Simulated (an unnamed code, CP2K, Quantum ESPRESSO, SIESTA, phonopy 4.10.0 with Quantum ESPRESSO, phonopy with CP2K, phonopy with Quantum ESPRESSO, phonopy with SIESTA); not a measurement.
## SnHBr (P3m1): modes at Γ in several programs

Wanted: relaxed cell and Γ modes of SnHBr (P3m1), from more than one program.

Program: Quantum ESPRESSO 7.5. Level of theory: DFT PBE, scalar-relativistic, plane waves, PseudoDojo norm-conserving pseudopotentials (first level). Results are calculated unless marked as measured.

The structure was built from a prototype and need not be the compound's stable phase.

## Step 1: Starting point

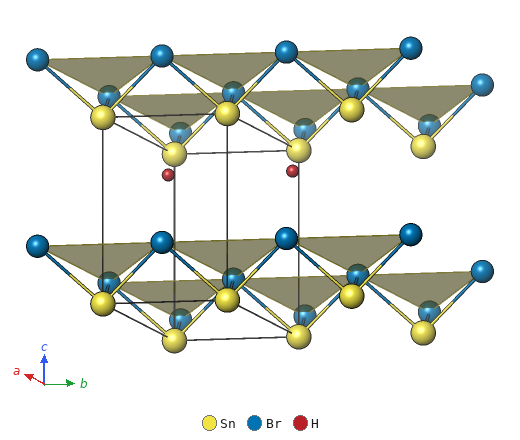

Start, viewed from a free direction; tin yellow, bromine blue, hydrogen red. 1×2×1 cells are drawn. Some periodic images of atoms are drawn too.

Structure file:

```cif
data_structure
_symmetry_space_group_name_H-M 'P 1'
_symmetry_Int_Tables_number 1
_cell_length_a 3.6911
_cell_length_b 3.6911
_cell_length_c 5.9057
_cell_angle_alpha 90.000
_cell_angle_beta 90.000
_cell_angle_gamma 120.000
_cell_volume 69.68
loop_
_atom_site_label
_atom_site_type_symbol
_atom_site_fract_x
_atom_site_fract_y
_atom_site_fract_z
_atom_site_occupancy
Sn1 Sn 0.00000 0.00000 0.00000 1
Br2 Br 0.33333 0.66667 0.25000 1
H3 H 0.66667 0.33333 0.75000 1
```

## Step 2: A probe with smearing

A cheap run with smearing and empty bands tells whether the crystal has a gap, which sets the smearing width and the k meshes later on.

This step: DFT PBE, scalar-relativistic, plane waves, PAW; PAW set soft_1 (unnamed code).

Input file input.yaml:

```yaml
crystal:
  lattice:
    - [3.69106131, 0.0, 0.0]
    - [-1.84553065, 3.19655286, 0.0]
    - [0.0, 0.0, 5.90569809]
  atoms:
    - { symbol: Sn, position: [0.0, 0.0, 0.0] }
    - { symbol: Br, position: [0.33333333, 0.66666667, 0.25] }
    - { symbol: H, position: [0.66666667, 0.33333333, 0.75] }
kpoints:
  mp_grid: { grid: [6, 6, 4] }
hamiltonian:
  xc: pbe
  pseudopotentials: { kind: paw, paw: { folder: soft_1 } }
scf:
  occupations: { method: gaussian, width: 0.1 }
output:
  forces: true
  stress: true
  eigenvalues: true
```

Started as:

```bash
$ dft run input.yaml --threads 4 --pin off --max-ram 9216MiB --backend cpu --events-out ev --progress --plain --runs-dir out
```

Numbers of over 12 decimals in the logs are rounded to 6 here.

Log:

```text
Engine: dft, aarch64-unknown-linux-gnu
Pseudopotentials: kind: paw
Pseudopotential: Sn, paw, valence charge 14, recommended cutoff 420 eV (normal), soft_1/Sn.paw
Pseudopotential: Br, paw, valence charge 7, recommended cutoff 420 eV (normal), soft_1/Br.paw
Pseudopotential: H, paw, valence charge 1, recommended cutoff 420 eV (normal), soft_1/H.paw
Functional definition: PBE
  parameter kappa = 0.804
  parameter beta = 0.066725
  exchange = pbe_x(kappa = kappa, mu = beta*pi^2/3)
  correlation = pbe_c(beta = beta)
Crystal: 3 atoms, lattice volume = 69.679 Å³
Basis set: ecut = 420 eV, 1387 PW (Γ), exchange–correlation on 50×50×80 points (8 copies of the dense FFT grid, shifted against one another)
Bands: 15, of which v1, the nominal top of the filled ones, is band 11 counted from 1 (10 counted from 0)
Symmetry: 6 space group operations
Space group: P3m1 (ITA 156), of the structure as read, at distance tolerance 4.1e-5 Å
[...]
E_ewald      = -1290.498796
  E_smearing   = -0.000000  (= −TS)
  E_closure    = -0.000000  (closes the sum)
  Σ components = -8822.024484   (vs F -8822.024484, Δ=0.00e0)
--- Forces (eV/Å), atoms counted from 1 ---
  atom   1  Sn    -0.00000000     0.00000000    -4.83372982
  atom   2  Br     0.00000000    -0.00000000     3.74570044
  atom   3  H      0.00000000    -0.00000000     1.08799231
  max |Σ_I F_I| component: 3.71e-5 eV/Å
--- Stress (GPa, compression-positive) ---
       16.613160       0.000000       0.000000
        0.000000      16.613160      -0.000000
        0.000000      -0.000000       9.194290
  P = ⅓ Tr σ = 14.1402 GPa (141.402 kbar)
--- Band table (eV; the first three rows and the last of 24) ---
  k-point 0: bands = [... 7 lower, 1.4912, 1.9827, 1.9827, 6.0308, 9.1102, 9.6270, 9.6270, 12.2782]
  k-point 1: bands = [... 7 lower, 1.9468, 1.9845, 1.9845, 5.6030, 9.0468, 9.6401, 9.6401, 12.2724]
  k-point 2: bands = [... 7 lower, 1.9862, 1.9862, 2.5095, 5.0482, 9.0067, 9.6533, 9.6533, 12.2871]
  k-point 23: bands = [... 7 lower, -0.6732, 0.5604, 3.1698, 3.5365, 8.4406, 9.3517, 9.8342, 12.9326]
[key lines of the parts left out:]
SCF converged after 9 iterations
Free energy (F): -8822.024484 eV
Fermi energy:    6.960084 eV
```

Run time: 0.77 s. Hardware: 4 threads of Arm Neoverse V2, shared host; peak memory 0.33 GiB.

Worked out from the results:

```
pressure          : 14.14 GPa
gap on the k-mesh : 1.419 eV
volume per atom   : 23.23 Å³
```

A gap of 1.4 eV opens on this mesh, so the crystal is taken as an insulator; the start stands at 14 GPa.

## Step 3: Relaxing the cell, Quantum ESPRESSO PBE

A level has its own equilibrium cell, which is sought here; levels that aren't relaxed below take the first one's cell. Plane waves with PseudoDojo NC potentials: the basis doesn't move with the atoms and converges with the cutoff.

This step: DFT PBE, scalar-relativistic, plane waves, PseudoDojo norm-conserving pseudopotentials (Quantum ESPRESSO 7.5).

Input file relax.py:

```python
import os
import numpy as np
from ase.io import read, write
from ase.calculators.espresso import Espresso, EspressoProfile
from ase.constraints import FixSymmetry
from ase.optimize import BFGS
from ase.filters import FrechetCellFilter

def calculator(label):
    return Espresso(profile=EspressoProfile(command='mpirun -n 4 pw.x -nk 4', pseudo_dir=os.path.abspath('pseudo')), directory=label,
                    pseudopotentials={'Sn': 'Sn.upf', 'Br': 'Br.upf', 'H': 'H.upf'}, kpts=(9, 9, 4),
                    input_data=dict(ecutwfc=75.0, ecutrho=300.0, occupations='smearing', smearing='gaussian', degauss=0.002, conv_thr=1e-10,
                                    mixing_beta=0.7, electron_maxstep=200, tprnfor=True, tstress=True, disk_io='none'))

atoms = read('POSCAR')
atoms.set_constraint(FixSymmetry(atoms, symprec=1e-3))
atoms.calc = calculator('relax')
opt = BFGS(FrechetCellFilter(atoms), trajectory='relax.traj')
if not opt.run(fmax=0.002, steps=80):
    raise RuntimeError('relaxation not converged')
print('cell', atoms.cell.cellpar().round(4), 'volume per atom', round(atoms.get_volume() / len(atoms), 4))
```

Input file POSCAR:

```
Sn Br H 
 1.0000000000000000
     3.6910613099999998    0.0000000000000000    0.0000000000000000
    -1.8455306499999999    3.1965528600000002    0.0000000000000000
     0.0000000000000000    0.0000000000000000    5.9056980899999996
 Sn  Br  H  
   1   1   1
Direct
  0.0000000000000000  0.0000000000000000  0.0000000000000000
  0.3333333300000000  0.6666666700000001  0.2500000000000000
  0.6666666700000000  0.3333333300000000  0.7499999999999999
```

Started as:

```bash
$ python relax.py
```

Log:

```text
[banners, grids, parts of the stress and lines that vanish by symmetry left out]
[clock times left out]
Step          Energy          fmax
BFGS:    0    -2587.120067        4.869665
BFGS:    1    -2587.744134        3.378517
BFGS:    2    -2588.361110        1.070581
BFGS:    3    -2588.440685        0.805527
[...]
BFGS:   30    -2588.794473        0.002238
BFGS:   31    -2588.794478        0.001529
cell [  3.9203   3.9203   4.6931  90.      90.     120.    ] volume per atom 20.8216
```

Step by step (22 of 32):

| step | energy less that of the first step (eV) | largest force (eV/Å) | volume (Å³) |
| --- | --- | --- | --- |
| 1 | 0.0000 | 4.8697 | 69.68 |
| 2 | -0.6241 | 3.3570 | 71.76 |
| 4 | -1.3206 | 0.7891 | 77.47 |
| 5 | -1.3614 | 0.7028 | 78.43 |
| 7 | -1.4637 | 0.7290 | 79.20 |
| 8 | -1.5345 | 0.5401 | 78.44 |
| 10 | -1.5991 | 0.1406 | 75.43 |
| 11 | -1.6020 | 0.0753 | 74.97 |
| 13 | -1.6029 | 0.0348 | 75.01 |
| 14 | -1.6035 | 0.0260 | 75.07 |
| 16 | -1.6063 | 0.0485 | 75.16 |
| 17 | -1.6073 | 0.0554 | 75.04 |
| 19 | -1.6084 | 0.0806 | 74.56 |
| 20 | -1.6101 | 0.1064 | 73.77 |
| 22 | -1.6218 | 0.2918 | 67.20 |
| 23 | -1.6288 | 0.3059 | 66.44 |
| 25 | -1.6605 | 0.0698 | 59.81 |
| 26 | -1.6726 | 0.0519 | 63.18 |
| 28 | -1.6743 | 0.0114 | 62.40 |
| 29 | -1.6744 | 0.0074 | 62.47 |
| 31 | -1.6744 | 0.0026 | 62.50 |
| 32 | -1.6744 | 0.0008 | 62.46 |

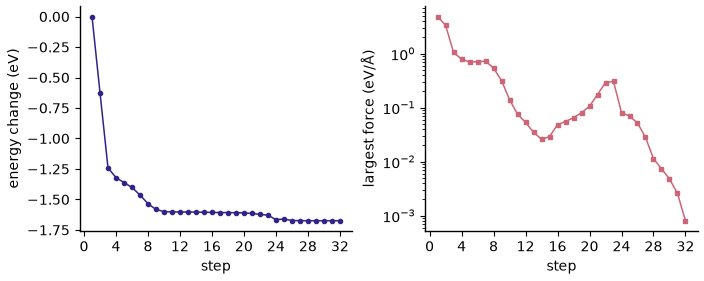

Energy and largest force along the relaxation.

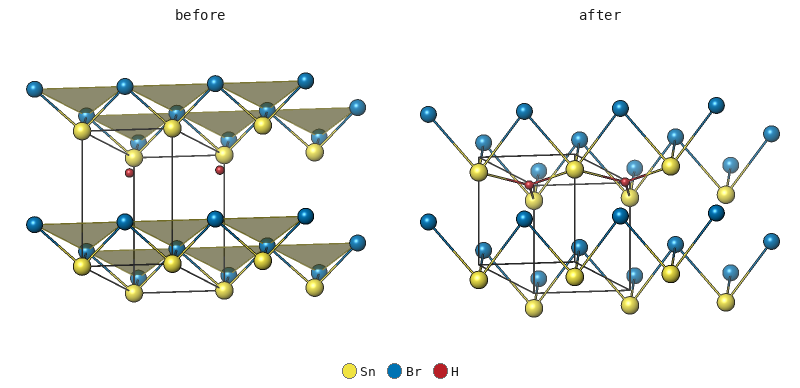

Before and after, at one scale.

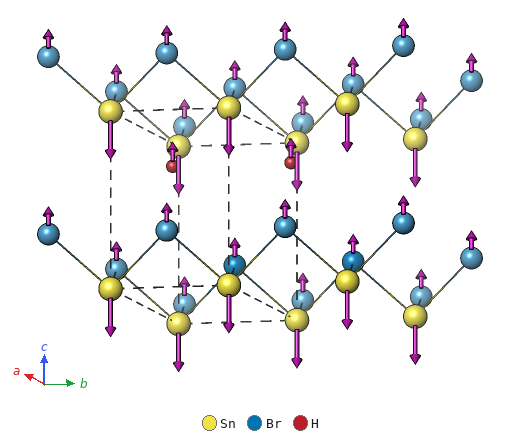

Displacements in the relaxation, exaggerated, measured against the changing cell; the longest in the cell stands for 0.66 Å. 1×2×1 cells are drawn. Some periodic images of atoms are drawn too.

| cell as run | before | after | change |
| --- | --- | --- | --- |
| a (Å) | 3.691 | 3.920 | +6.2 % |
| b (Å) | 3.691 | 3.920 | +6.2 % |
| c (Å) | 5.906 | 4.693 | -20.5 % |
| volume (Å³/atom) | 23.23 | 20.82 | -10.4 % |

The atoms that moved most (Å, as changes of fractional coordinates times the final cell):

| atom | dx | dy | dz | length |
| --- | --- | --- | --- | --- |
| Sn1 | 0.000 | 0.000 | -0.658 | 0.658 |
| H3 | 0.000 | 0.000 | 0.332 | 0.332 |
| Br2 | 0.000 | 0.000 | 0.327 | 0.327 |

The relaxed structure:

```cif
data_structure
_symmetry_space_group_name_H-M 'P 1'
_symmetry_Int_Tables_number 1
_cell_length_a 3.9203
_cell_length_b 3.9203
_cell_length_c 4.6931
_cell_angle_alpha 90.000
_cell_angle_beta 90.000
_cell_angle_gamma 120.000
_cell_volume 62.46
loop_
_atom_site_label
_atom_site_type_symbol
_atom_site_fract_x
_atom_site_fract_y
_atom_site_fract_z
_atom_site_occupancy
Sn1 Sn 0.00000 0.00000 0.85977 1
Br2 Br 0.33333 0.66667 0.31959 1
H3 H 0.66667 0.33333 0.82064 1
```

Numbers from this step:

```yaml
volume_per_atom: 20.82 Å³
```

The cutoff is raised for this step, since the stress converges more slowly than the forces and a low one would shrink the cell.

## Step 4: Displaced cells, Quantum ESPRESSO PBE (own cell)

At the zone centre all cells move alike, so single atoms of the unit cell are moved, by 0.03 Å along the few directions that symmetry leaves unlike.

Input file forces.py:

```python
import os
import numpy as np
from ase.io import read, write
from ase.calculators.espresso import Espresso, EspressoProfile
from glob import glob

def calculator(label):
    return Espresso(profile=EspressoProfile(command='mpirun -n 4 pw.x -nk 4', pseudo_dir=os.path.abspath('pseudo')), directory=label,
                    pseudopotentials={'Sn': 'Sn.upf', 'Br': 'Br.upf', 'H': 'H.upf'}, kpts=(9, 9, 4),
                    input_data=dict(ecutwfc=64.0, ecutrho=256.0, occupations='smearing', smearing='gaussian', degauss=0.002, conv_thr=1e-10,
                                    mixing_beta=0.7, electron_maxstep=200, tprnfor=True, tstress=False, disk_io='none'))

forces = []
for name in sorted(glob('POSCAR-*')):
    atoms = read(name, format='vasp')
    atoms.calc = calculator(name.replace('POSCAR', 'disp'))
    forces.append(atoms.get_forces())
    print(name, 'energy', round(atoms.get_potential_energy(), 6), 'eV  largest force', round(float(abs(forces[-1]).max()), 5), 'eV/A', flush=True)
np.save('forces.npy', np.array(forces))
```

Input file POSCAR:

```
Sn Br H 
 1.0000000000000000
     3.9203471614011360    0.0000000000000000    0.0000000000000000
    -1.9601735807005682    3.3951202334275976    0.0000000000000000
     0.0000000000000000    0.0000000000000000    4.6930500999999998
 Sn  Br  H  
   1   1   1
Direct
  0.0000000000000000  0.0000000000000000 -0.1402278000000000
  0.3333333333333332  0.6666666666666665  0.3195887000000000
  0.6666666666666665  0.3333333333333333  0.8206392000000000
```

Input file displace.py:

```python
import phonopy
from phonopy.interface.calculator import read_crystal_structure, write_supercells_with_displacements

cell, info = read_crystal_structure('POSCAR', interface_mode='vasp')
ph = phonopy.Phonopy(cell, supercell_matrix=[1, 1, 1], primitive_matrix='P')
ph.generate_displacements(distance=0.03)
write_supercells_with_displacements('vasp', ph.supercell, ph.supercells_with_displacements)
ph.save('phonopy_disp.yaml')
print(len(ph.supercells_with_displacements), 'displaced supercells of', len(ph.supercell), 'atoms')
```

Started as:

```bash
$ python displace.py
$ python forces.py
```

Log:

```text
POSCAR-001 energy -2588.780877 eV  largest force 0.02134 eV/A
POSCAR-002 energy -2588.780943 eV  largest force 0.01437 eV/A
POSCAR-003 energy -2588.78053 eV  largest force 0.03002 eV/A
POSCAR-004 energy -2588.780527 eV  largest force 0.0324 eV/A
POSCAR-005 energy -2588.78054 eV  largest force 0.02888 eV/A
POSCAR-006 energy -2588.780469 eV  largest force 0.03487 eV/A
```

The largest force components lie between 0.014 and 0.035 eV/Å.

## Step 5: Force constants by phonopy, Quantum ESPRESSO PBE (own cell)

Forces over shifts give the constants, symmetry fills in the rest, and the drift of the forces is removed so that the acoustic modes vanish at Γ.

Input file phonons.py:

```python
import numpy as np
import phonopy

ph = phonopy.load('phonopy_disp.yaml', produce_fc=False, is_nac=False)
f = np.load('forces.npy')
ph.forces = f - f.mean(axis=1, keepdims=True)
ph.produce_force_constants()
ph.symmetrize_force_constants()
ph.run_qpoints([[0, 0, 0]])
print('THz', np.round(ph.qpoints.frequencies[0], 3))
ph.set_irreps([0, 0, 0], degeneracy_tolerance=0.05)
ph.show_irreps()
```

Started as:

```bash
$ python phonons.py
```

Log:

```text
THz [-1.544 -1.544 -0.    -0.     0.     1.826 14.662 14.662 18.432]

-------------------------------
  Irreducible representations
-------------------------------
q-point: [0. 0. 0.]
Point group: 3m
Point group at q-point: 3m

Original rotation matrices:

     1         2         3         4         5         6
 --------  --------  --------  --------  --------  --------
  1  0  0   0 -1  0  -1  1  0   0 -1  0  -1  1  0   1  0  0
  0  1  0   1 -1  0  -1  0  0  -1  0  0   0  1  0   1 -1  0
  0  0  1   0  0  1   0  0  1   0  0  1   0  0  1   0  0  1

Transformation matrix:

 1.000  0.000  0.000
 0.000  1.000  0.000
 0.000  0.000  1.000

Rotation matrices after transformation matrix:

     E        C3        C3        sgv       sgv       sgv
 --------  --------  --------  --------  --------  --------
  1  0  0   0 -1  0  -1  1  0   0 -1  0  -1  1  0   1  0  0
  0  1  0   1 -1  0  -1  0  0  -1  0  0   0  1  0   1 -1  0
  0  0  1   0  0  1   0  0  1   0  0  1   0  0  1   0  0  1

Character table:

  1 (  -1.544): E
    ( 2,   0.0) ( 1, 180.0) ( 1, 180.0) ( 0,   0.0) ( 0,   0.0) ( 0,   0.0)

  3 (  -0.000): Not found. Try adjusting tolerance value in IRREPS.
    ( 3,   0.0) ( 0,   0.0) ( 0,   0.0) ( 1,   0.0) ( 1,   0.0) ( 1,   0.0)

  6 (   1.826): A1
    ( 1,   0.0) ( 1,   0.0) ( 1,   0.0) ( 1,   0.0) ( 1,   0.0) ( 1,   0.0)

  7 (  14.662): E
    ( 2,   0.0) ( 1, 180.0) ( 1, 180.0) ( 0,   0.0) ( 0,   0.0) ( 0,   0.0)

  9 (  18.432): A1
    ( 1,   0.0) ( 1,   0.0) ( 1,   0.0) ( 1,   0.0) ( 1,   0.0) ( 1,   0.0)
```

Worked out from the results:

- highest optical zone-centre mode (no LO-TO term): 614.8 cm⁻¹
- lowest optical zone-centre mode: -51.5 cm⁻¹

No LO-TO term; unit eigenvectors of the mass-weighted matrix. The modes at Γ (shares of kinetic energy by element, %) (negative means imaginary):

| mode | frequency (cm⁻¹) | Sn % | Br % | H % |
| --- | --- | --- | --- | --- |
| 1 | -51.5 | 40 | 58 | 1 |
| 2 | -51.5 | 40 | 58 | 1 |
| 3 | 0.0 | 59 | 40 | 1 |
| 4 | 0.0 | 59 | 40 | 1 |
| 5 | 0.0 | 59 | 40 | 1 |
| 6 | 60.9 | 40 | 59 | 0 |
| 7 | 489.1 | 0 | 2 | 98 |
| 8 | 489.1 | 0 | 2 | 98 |
| 9 | 614.8 | 0 | 1 | 99 |

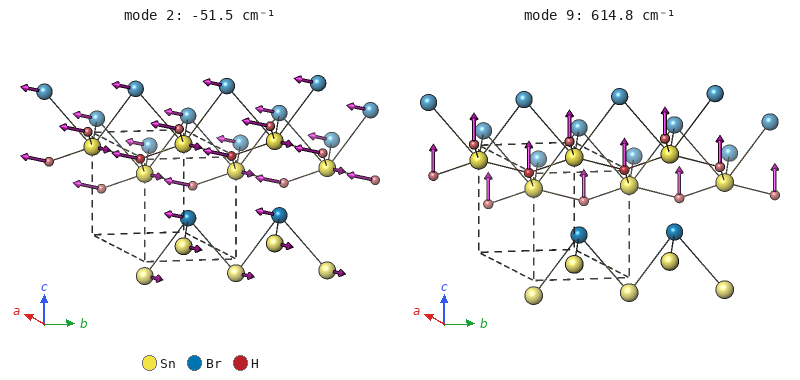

Displacement patterns of modes 2 and 9 at Γ; arrows are exaggerated. 1×2×1 cells are drawn. Some periodic images of atoms are drawn too.

The lowest optical mode at Γ is imaginary, 52i cm⁻¹.

## Step 6: Atoms to rest in the given cell, SIESTA PBE DZP

The cell is kept, and the atoms are brought to rest at this level, so that the force constants belong to its own geometry. Strictly confined atomic orbitals (DZP) keep the basis small; forces then carry an error of the basis and a ripple from the real-space grid.

This step: DFT PBE, numerical atomic orbitals (DZP), PseudoDojo norm-conserving pseudopotentials converted to PSML (SIESTA 5.4.2).

Input file relax.py:

```python
import os
import numpy as np
from ase.io import read, write
from ase.units import Rydberg
from ase.calculators.siesta import Siesta
from ase.calculators.siesta.parameters import Species
from ase.constraints import FixSymmetry
from ase.optimize import BFGS

def calculator(label):
    return Siesta(label='siesta', directory=label, command='mpirun -n 4 siesta < PREFIX.fdf > PREFIX.out', xc='PBE', basis_set='DZP',
                  energy_shift=0.002 * Rydberg, mesh_cutoff=800 * Rydberg, spin='non-polarized', pseudo_path=os.path.abspath('pseudo'), symlink_pseudos=True,
                  species=[Species(symbol=e, basis_set='DZP', pseudopotential=e + '.psml') for e in ['Sn', 'Br', 'H']],
                  fdf_arguments={'kgrid.MonkhorstPack': ['9 0 0 0.0', '0 9 0 0.0', '0 0 6 0.0'], 'SCF.DM.Tolerance': 1e-6, 'MaxSCFIterations': 200, 'SCF.MustConverge': True,
                                 'ElectronicTemperature': '0.01 eV', 'SCF.Mixer.Weight': 0.2, 'SCF.Mixer.History': 8, 'Diag.ParallelOverK': True,
                                 'Grid.CellSampling': ['0.5 0.5 0.0', '0.5 0.0 0.5', '0.0 0.5 0.5']})

atoms = read('POSCAR')
atoms.set_constraint(FixSymmetry(atoms, symprec=1e-3))
atoms.calc = calculator('relax')
opt = BFGS(atoms, trajectory='relax.traj')
if not opt.run(fmax=0.002, steps=80):
    raise RuntimeError('relaxation not converged')
print('cell', atoms.cell.cellpar().round(4), 'volume per atom', round(atoms.get_volume() / len(atoms), 4))
```

POSCAR is that of step 4.

Started as:

```bash
$ python relax.py
```

Log:

```text
[clock times left out]
Step          Energy          fmax
BFGS:    0    -2588.336092        0.195294
BFGS:    1    -2588.336931        0.189288
BFGS:    2    -2588.350305        0.053701
BFGS:    3    -2588.351061        0.050658
BFGS:    4    -2588.351227        0.047266
BFGS:    5    -2588.351314        0.043488
BFGS:    6    -2588.351528        0.036165
BFGS:    7    -2588.351764        0.023771
BFGS:    8    -2588.351916        0.006920
BFGS:    9    -2588.351945        0.001784
cell [  3.9203   3.9203   4.6931  90.      90.     120.    ] volume per atom 20.8216
```

Relaxation path:

| step | energy less that of the first step (eV) | largest force (eV/Å) |
| --- | --- | --- |
| 1 | 0.0000 | 0.1953 |
| 2 | -0.0008 | 0.1893 |
| 3 | -0.0142 | 0.0537 |
| 4 | -0.0150 | 0.0507 |
| 5 | -0.0151 | 0.0473 |
| 6 | -0.0152 | 0.0435 |
| 7 | -0.0154 | 0.0362 |
| 8 | -0.0157 | 0.0238 |
| 9 | -0.0158 | 0.0069 |
| 10 | -0.0159 | 0.0018 |

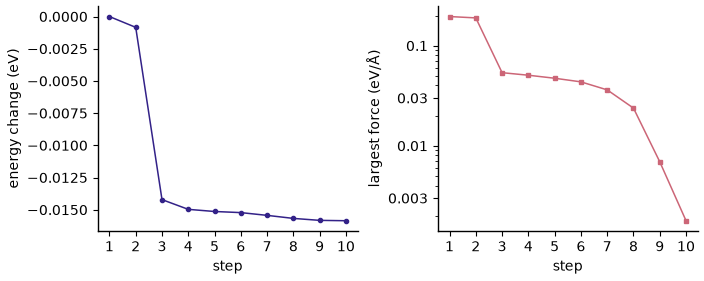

Energy and largest force along the relaxation.

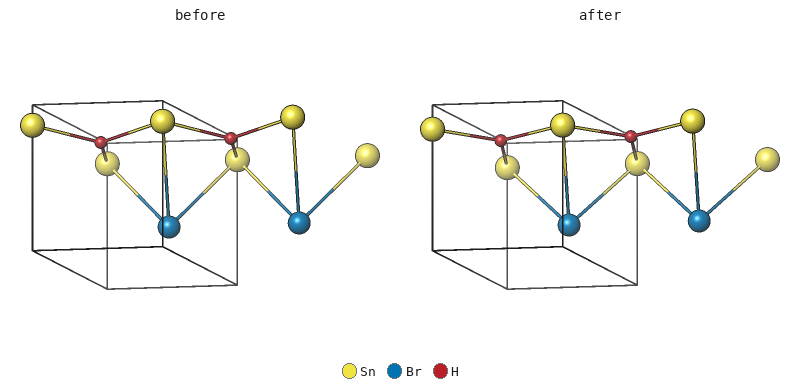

The structure before and after the relaxation, drawn at the same scale.

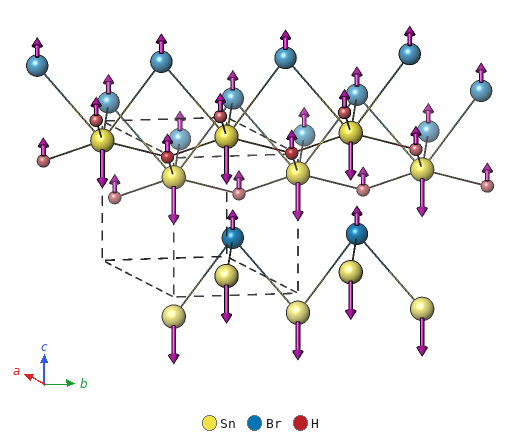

Displacements in the relaxation, exaggerated; the longest in the cell stands for 0.13 Å. 1×2×1 cells are drawn. Some periodic images of atoms are drawn too.

The atoms that moved most (Å):

| atom | dx | dy | dz | length |
| --- | --- | --- | --- | --- |
| Sn1 | 0.000 | 0.000 | -0.126 | 0.126 |
| Br2 | 0.000 | 0.000 | 0.065 | 0.065 |
| H3 | 0.000 | 0.000 | 0.061 | 0.061 |

The relaxed structure:

```
Sn Br H
1.0
     3.92035    0.00000    0.00000
    -1.96017    3.39512    0.00000
     0.00000    0.00000    4.69305
Sn Br H
1 1 1
Direct
  0.00000 0.00000 0.83299
  0.33333 0.66667 0.33346
  0.66667 0.33333 0.83355
```

The free energy falls by 5.3 meV an atom, and the optimiser's largest gradient ends at 0.002 eV/Å.

[end of part 1 of 2]

[Host names and launcher messages were left out of these logs when they were recorded.]

[Logs are printed without paths, hosts, clocks, repeated set-up lines and the standing remarks that a program may print on its own settings, such as how far it seeks lower states.]

[Hosts, paths, dates, database ids (printed as entryN), source tags and the programs' standing remarks are cut or masked in the printed files.]
